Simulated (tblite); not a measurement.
## Geometry relaxation of C₃H₁₁BS₂Si (part 1 of 2)

System: C₃H₁₁BS₂Si, SMILES CB(C)CS[SiH2]S.
Method: GFN2-xTB geometry optimisation, gas phase (tblite 0.8.0).

It belongs to a series of runs on one base structure; here: S inserted into a C-Si bond.

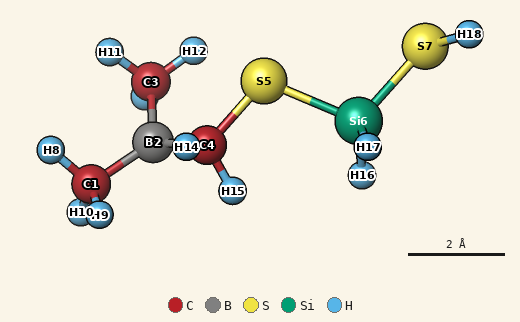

The structure as given in the input (ball-and-stick view, seen at a tilt; atoms are numbered from 1 in the order of the input).

## The input
```
{"job": {"kind": "relax", "xc": "GFN2-xTB", "basis": "xTB"}, "charge": 0, "multiplicity": 1}
C     -2.737100    -1.062300     0.210500
B     -1.501000    -0.080500     0.001200
C     -1.655700     1.488500     0.015100
C     -0.091900    -0.705900     0.424500
S      1.168200     0.557400     0.632700
Si     2.959400    -0.121900    -0.357700
S      4.342100     1.511500    -0.329500
H     -3.343100    -0.667400     1.073700
H     -2.383700    -2.086300     0.467700
H     -3.324200    -1.028200    -0.731000
H     -2.250400     1.730100     0.932200
H     -0.690300     2.014200     0.140500
H     -2.161500     1.838600    -0.901600
H     -0.170900    -1.350400     1.326800
H      0.216300    -1.373100    -0.394100
H      2.558800    -0.518800    -1.698200
H      3.488300    -1.325700     0.291500
H      5.568100     1.186500     0.259600
```

The first line tells a small driver script what to run in tblite; the rest is the geometry in Å.

Machine: 1 CPU thread, shared host.

Run as:
```bash
OMP_NUM_THREADS=1 python <driver script> task.json out
```

## Log
```
step      E/eV     max force
  0    -584.85107    1.643
  1    -585.03777    1.242
  2    -585.20192    0.715
  3    -585.23916    0.626
  4    -585.30599    0.499
  5    -585.33157    0.514
  6    -585.37153    0.432
  7    -585.39450    0.401
  8    -585.41241    0.303
  9    -585.42332    0.215
 10    -585.43375    0.289
 11    -585.44147    0.318
 12    -585.44889    0.269
 13    -585.45556    0.171
 14    -585.46101    0.206
 15    -585.46583    0.221
 16    -585.47018    0.144
 17    -585.47360    0.118
 18    -585.47629    0.132
 19    -585.47857    0.155
 20    -585.48082    0.115
 21    -585.48308    0.105
 22    -585.48512    0.095
 23    -585.48688    0.148
 24    -585.48839    0.138
 25    -585.48952    0.085
 26    -585.49033    0.076
 27    -585.49110    0.081
 28    -585.49217    0.113
 29    -585.49371    0.124
 30    -585.49550    0.101
 31    -585.49685    0.074
 32    -585.49757    0.052
 33    -585.49810    0.066
 34    -585.49877    0.073
 35    -585.49953    0.074
 36    -585.50027    0.075
 37    -585.50097    0.093
 38    -585.50171    0.084
 39    -585.50245    0.073
 40    -585.50306    0.054
 41    -585.50352    0.042
 42    -585.50401    0.062
 43    -585.50470    0.077
 44    -585.50548    0.084
 45    -585.50607    0.074
 46    -585.50641    0.049
 47    -585.50667    0.048
 48    -585.50701    0.077
 49    -585.50747    0.081
 50    -585.50789    0.046
 51    -585.50820    0.038
 52    -585.50850    0.054
 53    -585.50894    0.101
 54    -585.50952    0.125
 55    -585.51015    0.106
 56    -585.51072    0.051
 57    -585.51133    0.075
 58    -585.51222    0.100
 59    -585.51341    0.145
 60    -585.51534    0.210
 61    -585.51692    0.146
 62    -585.51913    0.157
 63    -585.52071    0.168
 64    -585.52675    0.486
 65    -585.53065    0.274
 66    -585.53590    0.177
 67    -585.53894    0.251
 68    -585.54036    0.158
 69    -585.54249    0.112
 70    -585.54579    0.124
 71    -585.54859    0.192
 72    -585.55125    0.158
 73    -585.55400    0.293
 74    -585.55871    0.168
 75    -585.56202    0.167
 76    -585.56557    0.088
 77    -585.56666    0.114
 78    -585.56846    0.103
 79    -585.56912    0.114
 80    -585.57016    0.068
 81    -585.57107    0.066
 82    -585.57156    0.072
 83    -585.57208    0.054
 84    -585.57263    0.045
 85    -585.57322    0.058
 86    -585.57360    0.056
 87    -585.57392    0.043
 88    -585.57420    0.052
 89    -585.57456    0.042
 90    -585.57502    0.064
 91    -585.57558    0.059
 92    -585.57606    0.052
 93    -585.57639    0.066
 94    -585.57662    0.044
 95    -585.57697    0.040
 96    -585.57758    0.043
 97    -585.57814    0.046
 98    -585.57905    0.061
 99    -585.58001    0.080
100    -585.58126    0.086
101    -585.58240    0.092
102    -585.58261    0.241
103    -585.58430    0.082
104    -585.58505    0.060
105    -585.58634    0.057
106    -585.58786    0.081
107    -585.58989    0.108
108    -585.59299    0.126
109    -585.59189    0.431
110    -585.59869    0.145
111    -585.60063    0.084
112    -585.60231    0.129
113    -585.60296    0.039
114    -585.60336    0.038
115    -585.60381    0.033
116    -585.60424    0.034
117    -585.60480    0.037
118    -585.60527    0.046
119    -585.60566    0.040
120    -585.60603    0.039
121    -585.60639    0.049
122    -585.60676    0.051
123    -585.60710    0.046
124    -585.60744    0.038
125    -585.60774    0.035
126    -585.60804    0.034
127    -585.60825    0.029
128    -585.60840    0.022
129    -585.60852    0.017
130    -585.60862    0.018
131    -585.60868    0.014
132    -585.60871    0.012
133    -585.60873    0.014
134    -585.60876    0.014
135    -585.60879    0.013
136    -585.60882    0.012
137    -585.60885    0.013
138    -585.60888    0.017
139    -585.60893    0.021
140    -585.60899    0.025
141    -585.60908    0.028
142    -585.60922    0.029
143    -585.60938    0.026
144    -585.60954    0.022
145    -585.60966    0.023
146    -585.60978    0.025
147    -585.60996    0.029
148    -585.61018    0.039
149    -585.61039    0.034
150    -585.61055    0.026
151    -585.61067    0.024
152    -585.61079    0.030
153    -585.61089    0.039
154    -585.61100    0.037
155    -585.61110    0.038
156    -585.61123    0.045
157    -585.61133    0.030
158    -585.61148    0.019
159    -585.61151    0.015
160    -585.61157    0.014
161    -585.61161    0.014
162    -585.61163    0.011
163    -585.61165    0.010
```

## Trajectory as extended XYZ (Å, eV, eV/Å), 12 of the 164 frames kept, from step=0 to step=163
```
18
Properties=species:S:1:pos:R:3:forces:R:3 step=0 energy=-584.85107
C    -2.7371   -1.0623    0.2105    0.1640   0.3610  -0.0210
B    -1.5010   -0.0805    0.0012    0.0930  -0.0670   1.6390
C    -1.6557    1.4885    0.0151   -0.1360   0.0340   0.0500
C    -0.0919   -0.7059    0.4245   -0.4690  -0.8510  -0.7000
S     1.1682    0.5574    0.6327    1.1740   0.4130   0.3610
Si    2.9594   -0.1219   -0.3577   -0.3300  -0.6530   0.4840
S     4.3421    1.5115   -0.3295    0.9140   0.2840   0.2160
H    -3.3431   -0.6674    1.0737    0.3660  -0.5510  -1.0810
H    -2.3837   -2.0863    0.4677   -0.6600   0.6680  -0.4090
H    -3.3242   -1.0282   -0.7310   -0.0260  -0.4300   0.8980
H    -2.2504    1.7301    0.9322    0.2300   0.0250  -1.0050
H    -0.6903    2.0142    0.1405   -0.6740  -0.1970  -0.3120
H    -2.1615    1.8386   -0.9016    0.0930   0.1870   0.7080
H    -0.1709   -1.3504    1.3268    0.1820   0.5350  -0.4100
H     0.2163   -1.3731   -0.3941    0.1420   0.0330   0.1800
H     2.5588   -0.5188   -1.6982    0.1320   0.1870  -0.1640
H     3.4883   -1.3257    0.2915    0.0940   0.2680   0.0090
H     5.5681    1.1865    0.2596   -1.2910  -0.2460  -0.4410
18
Properties=species:S:1:pos:R:3:forces:R:3 step=15 energy=-585.46583
C    -2.7205   -1.0464    0.2089    0.0340  -0.0060   0.0460
B    -1.4817   -0.0668    0.1923   -0.0680   0.0290  -0.0710
C    -1.6932    1.4831    0.0360    0.0340   0.0050   0.0330
C    -0.0400   -0.6885    0.4302   -0.0790  -0.0330   0.0080
S     1.2750    0.5529    0.7573    0.1930   0.0980   0.0460
Si    2.9631   -0.1451   -0.3313   -0.0540  -0.0120  -0.0050
S     4.3143    1.5199   -0.4031    0.0740   0.0040   0.0090
H    -3.3965   -0.7462    1.0084   -0.0590   0.0210  -0.0290
H    -2.4614   -2.0856    0.3941    0.0230  -0.0390  -0.0810
H    -3.3051   -1.0044   -0.7106    0.0740   0.0310   0.0690
H    -2.2933    1.8559    0.8646   -0.1080  -0.0140  -0.0210
H    -0.7651    2.0451    0.0656    0.0540   0.0230  -0.0980
H    -2.2251    1.7570   -0.8752   -0.0090  -0.0660   0.0720
H    -0.0592   -1.3427    1.3019    0.0530  -0.0640   0.0290
H     0.2944   -1.2929   -0.4116   -0.0750  -0.0080  -0.0420
H     2.6348   -0.4509   -1.7171   -0.0740  -0.0370   0.0620
H     3.6453   -1.2602    0.3204   -0.0580   0.0720  -0.0430
H     5.3055    0.9222    0.2330    0.0450  -0.0040   0.0170
18
Properties=species:S:1:pos:R:3:forces:R:3 step=30 energy=-585.49550
C    -2.6980   -1.0468    0.2184   -0.0270  -0.0340   0.0020
B    -1.4726   -0.0553    0.2549    0.0360  -0.0240   0.0140
C    -1.7148    1.4805    0.0374    0.0090   0.0240   0.0000
C    -0.0217   -0.6666    0.4686    0.0320   0.0280  -0.0120
S     1.3026    0.5816    0.8192   -0.0660  -0.0700   0.0130
Si    2.9512   -0.1258   -0.3219   -0.0710  -0.0240   0.0560
S     4.3839    1.4665   -0.4452    0.1010  -0.0060   0.0050
H    -3.4199   -0.7974    0.9941    0.0100   0.0340   0.0250
H    -2.4426   -2.0948    0.3449    0.0550  -0.0370  -0.0030
H    -3.2400   -0.9521   -0.7206   -0.0080  -0.0010  -0.0280
H    -2.3204    1.8907    0.8445   -0.0200  -0.0270   0.0140
H    -0.8035    2.0692    0.0005    0.0370   0.0040  -0.0210
H    -2.2765    1.6701   -0.8760   -0.0110   0.0010   0.0010
H     0.0140   -1.3874    1.2893   -0.0010   0.0750  -0.0560
H     0.2713   -1.2065   -0.4355    0.0070   0.0500   0.0510
H     2.5116   -0.4415   -1.6713    0.0090   0.0050  -0.0170
H     3.6243   -1.2537    0.3068   -0.0170  -0.0130  -0.0110
H     5.3423    0.8755    0.2557   -0.0730   0.0150  -0.0340
18
Properties=species:S:1:pos:R:3:forces:R:3 step=44 energy=-585.50548
C    -2.6657   -1.0646    0.2105    0.0090   0.0020   0.0030
B    -1.4605   -0.0454    0.2458   -0.0410   0.0100   0.0230
C    -1.7264    1.4853    0.0222    0.0070  -0.0020   0.0090
C    -0.0044   -0.6258    0.4784   -0.0400  -0.0140  -0.0160
S     1.3045    0.6089    0.8894   -0.0270   0.0390   0.0130
Si    2.9145   -0.1131   -0.2936    0.0580   0.0250  -0.0510
S     4.4341    1.3936   -0.5167   -0.0630  -0.0550   0.0090
H    -3.3795   -0.8291    0.9994    0.0230  -0.0050   0.0000
H    -2.3802   -2.1071    0.3318    0.0080   0.0130  -0.0110
H    -3.2243   -0.9779   -0.7205    0.0160  -0.0130   0.0070
H    -2.3128    1.8840    0.8500    0.0070  -0.0020  -0.0030
H    -0.8196    2.0805   -0.0387   -0.0080   0.0140  -0.0230
H    -2.3194    1.6680   -0.8729    0.0110   0.0110   0.0130
H     0.0254   -1.3778    1.2666    0.0140   0.0010   0.0270
H     0.3057   -1.1239   -0.4404    0.0200  -0.0290  -0.0270
H     2.4400   -0.3971   -1.6383   -0.0240   0.0080  -0.0210
H     3.5431   -1.2844    0.3007    0.0130   0.0020   0.0090
H     5.3169    0.8322    0.2899    0.0150  -0.0060   0.0400
18
Properties=species:S:1:pos:R:3:forces:R:3 step=59 energy=-585.51341
C    -2.6162   -1.0860    0.2086   -0.0160  -0.0070   0.0010
B    -1.4516   -0.0255    0.2356    0.0020   0.0060  -0.0010
C    -1.7333    1.5006    0.0120   -0.0170   0.0020   0.0010
C     0.0065   -0.5884    0.4731    0.0250   0.0270   0.0370
S     1.2972    0.6724    0.8636    0.0790  -0.0690  -0.0430
Si    2.8818   -0.1093   -0.3267   -0.1270  -0.0700   0.0100
S     4.4951    1.2760   -0.5527    0.1090   0.0060   0.0580
H    -3.3171   -0.8955    1.0192   -0.0170   0.0040   0.0220
H    -2.2721   -2.1124    0.3114   -0.0350  -0.0140  -0.0170
H    -3.2000   -1.0163   -0.7065   -0.0110  -0.0090  -0.0180
H    -2.2638    1.9035    0.8748   -0.0050   0.0020  -0.0020
H    -0.8316    2.0969   -0.1054   -0.0350  -0.0100  -0.0300
H    -2.3821    1.6757   -0.8446    0.0100   0.0300   0.0160
H     0.0381   -1.3165    1.2833    0.0280  -0.0080   0.0290
H     0.3205   -1.1144   -0.4304    0.0180   0.0210   0.0190
H     2.3475   -0.3342   -1.6613    0.0700  -0.0030  -0.0110
H     3.4509   -1.3183    0.2606   -0.0450   0.0240  -0.0340
H     5.2213    0.7980    0.4490   -0.0340   0.0700  -0.0380
18
Properties=species:S:1:pos:R:3:forces:R:3 step=74 energy=-585.55871
C    -2.5669   -1.1138    0.2058   -0.0150  -0.0030   0.0450
B    -1.4388   -0.0100    0.2277    0.0220   0.0130   0.0100
C    -1.7592    1.5072    0.0004    0.0160  -0.0010   0.0510
C     0.0340   -0.5205    0.5102    0.0490  -0.0060   0.0440
S     1.3610    0.7549    0.6811    0.0000  -0.0110   0.0050
Si    2.8838   -0.1693   -0.4897   -0.0300   0.1490   0.0720
S     4.6792    0.9986   -0.4844   -0.0030  -0.0290   0.0530
H    -3.2343   -0.9906    1.0581    0.0410   0.0420   0.0600
H    -2.1763   -2.1293    0.2558   -0.0730   0.0340  -0.0680
H    -3.2138   -1.0284   -0.6657    0.0860  -0.0400  -0.0390
H    -2.1166    1.9266    0.9418    0.0020   0.0040   0.0210
H    -0.8825    2.0926   -0.2720   -0.0840  -0.0200  -0.0500
H    -2.5514    1.6817   -0.7240    0.0390   0.0210  -0.0170
H     0.0830   -1.1086    1.4293   -0.0240  -0.0060  -0.0480
H     0.3381   -1.1785   -0.3028    0.0080  -0.0540  -0.0090
H     2.4817   -0.2016   -1.8788   -0.0190  -0.0320  -0.1230
H     3.1900   -1.4852    0.0453    0.0150  -0.0890   0.0280
H     4.8802    0.9804    0.8257   -0.0310   0.0290  -0.0340
```

Cost: the GFN2-xTB geometry optimisation behind this (18 atoms in its input) took 1.2 s (wall time) on one thread of Arm Neoverse V2, with a peak memory of 0.18 GiB. The machine was shared, so the time is rough.
